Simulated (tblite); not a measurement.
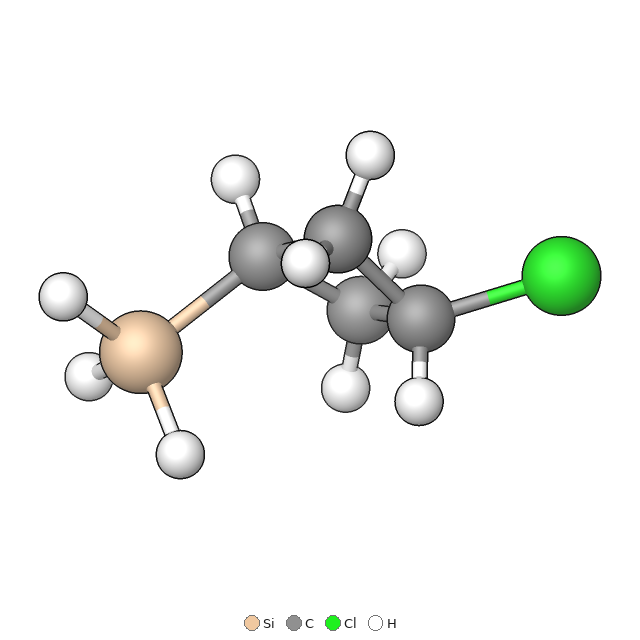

Ball-and-stick drawing of a structure.

The geometry was computed by an optimisation with GFN2-xTB. A GFN2-xTB frequency run at this geometry shows a minimum.

> Count the atoms of each element.

C4H9ClSi, 15 atoms: 4 carbon, 9 hydrogen, 1 chlorine and 1 silicon.

> What is the point group of this geometry?

Cs.

> Does it have rings?

Independent rings (smallest set): 1 of 4 members.

> What is its SMILES?

[SiH3][C@H]1C[C@H](Cl)C1

> Name some functional groups or characteristic bonds that it holds.

Among them: C–Cl bond, Si–H bond.

The GFN2-xTB harmonic vibrations run behind this (15 atoms in its input) took 0.77 s of wall time on one thread of Arm Neoverse N1, with a peak memory of 0.18 GiB. The host was shared, so the time is rough.
